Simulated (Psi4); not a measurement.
## Run report: C2H8OSi, single-point calculation

The run: single-point calculation of C2H8OSi, SMILES CO[SiH2]C. Method and program: TPSSh/6-31G*, RKS (Psi4 1.11).

The geometry comes from this level: PBE0-D4/def2-TZVP.

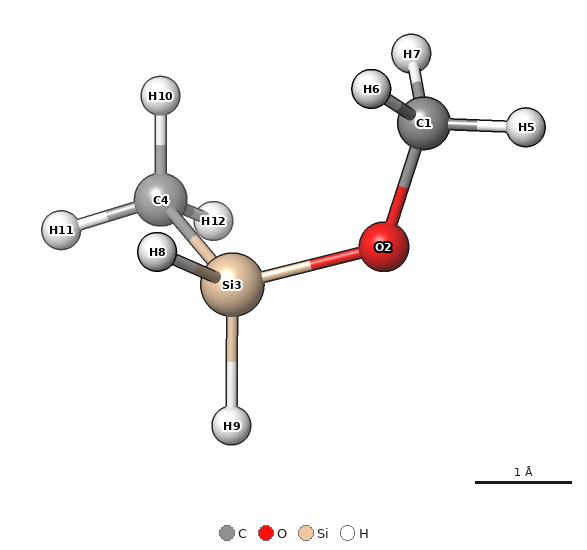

**Figure 1.** The structure (ball-and-stick view, seen at a tilt; atoms are numbered from 1 in the order of the input). Bond lengths as drawn: C–H 1.09 to 1.10 Å, C–O 1.41 Å, C–Si 1.86 Å, H–Si 1.48 to 1.49 Å and O–Si 1.65 Å.

### Input file (input.in)
```
memory 1600 MB

molecule {
  0 1
  C      0.090900     1.599500    -1.010700
  O      0.715300     0.340300    -1.046300
  Si     0.813100    -0.647300     0.266900
  C     -0.854200    -1.277000     0.813400
  H      0.306500     2.118000    -1.946800
  H      0.464400     2.214400    -0.182200
  H     -0.997200     1.508100    -0.911500
  H      1.443100     0.096400     1.398500
  H      1.691700    -1.767900    -0.148800
  H     -1.508800    -0.460000     1.127200
  H     -0.737300    -1.953800     1.664700
  H     -1.350500    -1.825700     0.009500
  symmetry c1
}

set basis 6-31G*
set reference rks
set scf_type df
set guess sap

energy('tpssh')
print_variables()
```

Hardware: 1 thread of AMD EPYC (Zen 3), 16 GiB of memory available, shared host.

Run as:
```bash
psi4 -i input.in -o input.out -n 1
```

### The program's output
```
Psi4 1.11 release

   => Loading Basis Set <=

    Name: 6-31G*
    Role: ORBITAL
    Keyword: BASIS

         ---------------------------------------------------------
                                   SCF
                              RKS Reference
                        1 Threads,   1525 MiB Core
         ---------------------------------------------------------

  ==> Geometry <==

    Molecular point group: c1
    Full point group: C1

    Geometry (in Angstrom), charge = 0, multiplicity = 1:

       Center              X                  Y                   Z               Mass
    ------------   -----------------  -----------------  -----------------  -----------------
         C           -0.229167018789     1.716124079837    -0.871058946556    12.000000000000
         O            0.395232981211     0.456924079837    -0.906658946556    15.994914619570
         SI           0.493032981211    -0.530675920163     0.406541053444    27.976926534650
         C           -1.174267018789    -1.160375920163     0.953041053444    12.000000000000
         H           -0.013567018789     2.234624079837    -1.807158946556     1.007825032230
         H            0.144332981211     2.331024079837    -0.042558946556     1.007825032230
         H           -1.317267018789     1.624724079837    -0.771858946556     1.007825032230
         H            1.123032981211     0.213024079837     1.538141053444     1.007825032230
         H            1.371632981211    -1.651275920163    -0.009158946556     1.007825032230
         H           -1.828867018789    -0.343375920163     1.266841053444     1.007825032230
         H           -1.057367018789    -1.837175920163     1.804341053444     1.007825032230
         H           -1.670567018789    -1.709075920163     0.149141053444     1.007825032230

  Running in c1 symmetry.

  Rotational constants: A =      0.35632  B =      0.12439  C =      0.10351 [cm^-1]
  Rotational constants: A =  10682.14216  B =   3729.23053  C =   3103.18828 [MHz]
  Nuclear repulsion =  179.311748744828208

  Charge       = 0
  Multiplicity = 1
  Electrons    = 42
  Nalpha       = 21
  Nbeta        = 21

  ==> Algorithm <==

  SCF Algorithm Type is DF.
  DIIS enabled.
  MOM disabled.
  Fractional occupation disabled.
  Guess Type is SAP.
  Energy threshold   = 1.00e-06
  Density threshold  = 1.00e-06
  Integral threshold = 1.00e-12

  ==> Primary Basis <==

  Basis Set: 6-31G*
    Blend: 6-31G*
    Number of shells: 42
    Number of basis functions: 80
    Number of Cartesian functions: 80
    Spherical Harmonics?: false
    Max angular momentum: 2

  ==> DFT Potential <==

   => LibXC <=

    Version 7.1.2

   => Composite Functional: TPSSH <=

    TPSSh Hyb-GGA Exchange-Correlation Functional

    Deriv               =              1
    GGA                 =           TRUE
    Meta                =           TRUE

    Exchange Hybrid     =           TRUE
    MP2 Hybrid          =          FALSE

   => Exchange Functionals <=

    0.9000   Tao, Perdew, Staroverov & Scuseria

   => Exact (HF) Exchange <=

    0.1000               HF

   => Correlation Functionals <=

    1.0000   Tao, Perdew, Staroverov & Scuseria

   => LibXC Density Thresholds  <==

    XC_HYB_MGGA_XC_TPSSH:  1.00E-15

   => Molecular Quadrature <=

    Radial Scheme          =       TREUTLER
    Pruning Scheme         =           NONE
    Nuclear Scheme         =       TREUTLER

    Blocking Scheme        =         OCTREE
    BS radius alpha        =              1
    Pruning alpha          =              1
    Radial Points          =             75
    Spherical Points       =            302
    Total Points           =         258086
    Total Blocks           =           1968
    Max Points             =            256
    Max Functions          =             80
    Weights Tolerance      =       1.00E-15

   => Loading Basis Set <=

    Name: (6-31G* AUX)
    Role: JKFIT
    Keyword: DF_BASIS_SCF

  ==> Integral Setup <==

  DFHelper Memory: AOs need 0.031 GiB; user supplied 0.031 GiB.
  SCF_SUBTYPE=INCORE selected. In-core MEM_DF algorithm will be used.
  Using in-core AOs.

  ==> MemDFJK: Density-Fitted J/K Matrices <==

    J tasked:                   Yes
    K tasked:                   Yes
    wK tasked:                   No
    Memory [MiB]:                31
    Algorithm:                 Core
    Schwarz Cutoff:           1E-12
    Mask sparsity (%):       0.4062
    Fitting Condition:        1E-10

   => Auxiliary Basis Set <=

  Basis Set: (6-31G* AUX)
    Blend: CC-PVDZ-JKFIT
    Number of shells: 180
    Number of basis functions: 573
    Number of Cartesian functions: 573
    Spherical Harmonics?: false
    Max angular momentum: 3

  Cached 50.0% of DFT collocation blocks in 0.606 [GiB].

  Minimum eigenvalue in the overlap matrix is 8.8758092200E-03.
  Reciprocal condition number of the overlap matrix is 1.3584062224E-03.
    Using symmetric orthogonalization.

  ==> Pre-Iterations <==

  ==> SAP guess <==

   => Molecular Quadrature <=

    Radial Scheme          =       TREUTLER
    Pruning Scheme         =           NONE
    Nuclear Scheme         =       TREUTLER

    Blocking Scheme        =         OCTREE
    BS radius alpha        =              1
    Pruning alpha          =              1
    Radial Points          =             75
    Spherical Points       =            302
    Total Points           =         258086
    Total Blocks           =           1968
    Max Points             =            256
    Max Functions          =             80
    Weights Tolerance      =       1.00E-15

   -------------------------------------------------------
    Irrep   Nso     Nmo     Nalpha   Nbeta   Ndocc  Nsocc
   -------------------------------------------------------
     A         80      80      21      21      21       0
   -------------------------------------------------------
    Total      80      80      21      21      21       0
   -------------------------------------------------------

  ==> Iterations <==

                           Total Energy        Delta E     RMS |[F,P]|

   @DF-RKS iter   1:  -443.88093227718497   -4.43881e+02   2.31622e-02 ADIIS/DIIS
   @DF-RKS iter   2:  -440.77682576811480    3.10411e+00   3.51842e-02 ADIIS/DIIS
   @DF-RKS iter   3:  -445.51078452835776   -4.73396e+00   9.88028e-03 ADIIS/DIIS
   @DF-RKS iter   4:  -445.69483338345344   -1.84049e-01   5.86243e-03 ADIIS/DIIS
   @DF-RKS iter   5:  -445.78035639709429   -8.55230e-02   5.15044e-04 ADIIS/DIIS
   @DF-RKS iter   6:  -445.78146725205437   -1.11085e-03   1.34685e-04 ADIIS/DIIS
   @DF-RKS iter   7:  -445.78152671044546   -5.94584e-05   3.40462e-05 DIIS
   @DF-RKS iter   8:  -445.78152993563771   -3.22519e-06   1.08492e-05 DIIS
   @DF-RKS iter   9:  -445.78153030319442   -3.67557e-07   2.33872e-06 DIIS
   @DF-RKS iter  10:  -445.78153032183496   -1.86405e-08   5.11522e-07 DIIS
  Energy and wave function converged.

  ==> Post-Iterations <==

   Electrons on quadrature grid:
      Ntotal   =   42.0000138568 ; deviation = 1.386e-05

    Orbital Energies [Eh]
    ---------------------

    Doubly Occupied:

       1A    -66.001239     2A    -19.065451     3A    -10.170496
       4A    -10.105518     5A     -5.221987     6A     -3.571340
       7A     -3.568984     8A     -3.568431     9A     -0.984765
      10A     -0.683753    11A     -0.663617    12A     -0.507393
      13A     -0.435022    14A     -0.431633    15A     -0.417543
      16A     -0.391318    17A     -0.383263    18A     -0.322735
      19A     -0.319254    20A     -0.280430    21A     -0.254267

    Virtual:

      22A      0.037335    23A      0.066684    24A      0.103698
      25A      0.118744    26A      0.131908    27A      0.145003
      28A      0.160083    29A      0.165758    30A      0.174311
      31A      0.182407    32A      0.195774    33A      0.251942
      34A      0.280850    35A      0.346699    36A      0.386096
      37A      0.476919    38A      0.514164    39A      0.561703
      40A      0.568535    41A      0.610968    42A      0.686232
      43A      0.698895    44A      0.744337    45A      0.756001
      46A      0.788584    47A      0.849670    48A      0.865478
      49A      0.886583    50A      0.907915    51A      0.935107
      52A      0.963670    53A      1.001531    54A      1.053891
      55A      1.101630    56A      1.118540    57A      1.162385
      58A      1.212629    59A      1.216840    60A      1.304950
      61A      1.499889    62A      1.544182    63A      1.681883
      64A      1.714915    65A      1.744621    66A      1.920134
      67A      2.069071    68A      2.100812    69A      2.165927
      70A      2.201585    71A      2.292047    72A      2.302157
      73A      2.389461    74A      2.421748    75A      2.650516
      76A      2.775564    77A      2.992172    78A      3.845491
      79A      4.209830    80A      4.251429

    Final Occupation by Irrep:
              A
    DOCC [    21 ]
    NA   [    21 ]
    NB   [    21 ]

  @DF-RKS Final Energy:  -445.78153032183496

   => Energetics <=

    Nuclear Repulsion Energy =            179.3117487448282077
    One-Electron Energy =                -968.6516952021898987
    Two-Electron Energy =                 382.8271740191697177
    DFT Exchange-Correlation Energy =     -39.2687578836429196
    Empirical Dispersion Energy =           0.0000000000000000
    VV10 Nonlocal Energy =                  0.0000000000000000
    Total Energy =                       -445.7815303218349641

Computation Completed

Properties will be evaluated at   0.000000,   0.000000,   0.000000 [a0]

Properties computed using the SCF density matrix

 Multipole Moments:

 ------------------------------------------------------------------------------------
     Multipole            Electronic (a.u.)      Nuclear  (a.u.)        Total (a.u.)
 ------------------------------------------------------------------------------------

 L = 1.  Multiply by 2.5417464519 to convert [e a0] to [Debye]
 Dipole X            :          2.5337474           -3.0328494           -0.4991020
 Dipole Y            :         -0.5523052            0.7991866            0.2468815
 Dipole Z            :         -1.7303552            1.9991871            0.2688319
 Magnitude           :                                                    0.6183234

 ------------------------------------------------------------------------------------

	total time  =         19 seconds =       0.32 minutes

  Variable Map:
  ----------------------------------------------------------------------------
  "CURRENT ENERGY"              =>    -445.781530321835
  "CURRENT REFERENCE ENERGY"    =>    -445.781530321835
  "DD SOLVATION ENERGY"         =>       0.000000000000
  "DFT FUNCTIONAL TOTAL ENERGY" =>    -445.781530321835
  "DFT TOTAL ENERGY"            =>    -445.781530321835
  "DFT VV10 ENERGY"             =>       0.000000000000
  "DFT XC ENERGY"               =>     -39.268757883643
  "GRID ELECTRONS ALPHA"        =>      21.000006928399
  "GRID ELECTRONS BETA"         =>      21.000006928399
  "GRID ELECTRONS TOTAL"        =>      42.000013856798
  "NUCLEAR REPULSION ENERGY"    =>     179.311748744828
  "ONE-ELECTRON ENERGY"         =>    -968.651695202190
  "PCM POLARIZATION ENERGY"     =>       0.000000000000
  "PE ENERGY"                   =>       0.000000000000
  "SCF ITERATION ENERGY"        =>    -445.781530321835
  "SCF ITERATIONS"              =>      10.000000000000
  "SCF TOTAL ENERGY"            =>    -445.781530321835
  "TWO-ELECTRON ENERGY"         =>     382.827174019170
  "XC GRID RADIAL POINTS"       =>      75.000000000000
  "XC GRID SPHERICAL POINTS"    =>     302.000000000000
  "XC GRID TOTAL POINTS"        =>  258086.000000000000

  Array Variable Map:
  ----------------------------------------------------------------------------
  "CURRENT DIPOLE"              =>      -0.499101983691 ... 0.268831864964 1 by 3
  "SCF DIPOLE"                  =>      -0.499101983691 ... 0.268831864964 1 by 3
  "SCF TOTAL ENERGIES"          =>    -443.880932277185 ... -445.781530321835 1 by 10

    Psi4 run time: 0:00:18.75
```

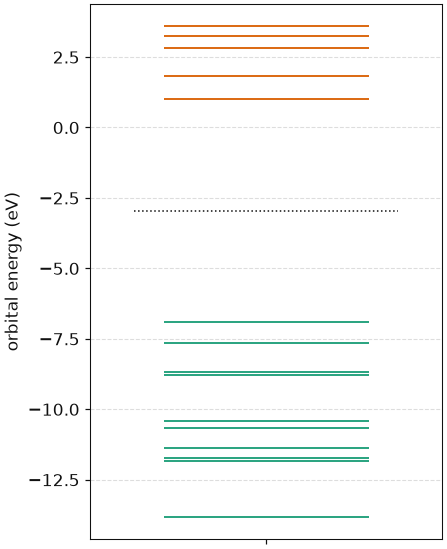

**Figure 2.** Orbital energies near the frontier; the dotted line parts filled from empty levels, and levels within 0.02 eV of each other stand side by side. Highest filled −6.92 eV, lowest empty 1.02 eV, 7.94 eV apart.

### Key numbers

| quantity | value |
| --- | --- |
| outcome | converged |
| total energy | −445.781530 hartree |
| basis functions | 80 |
| HOMO | −6.92 eV |
| LUMO | 1.02 eV |
| dipole moment | 1.57 D |
| wall time | 20 s |
| peak memory | 0.87 GiB |
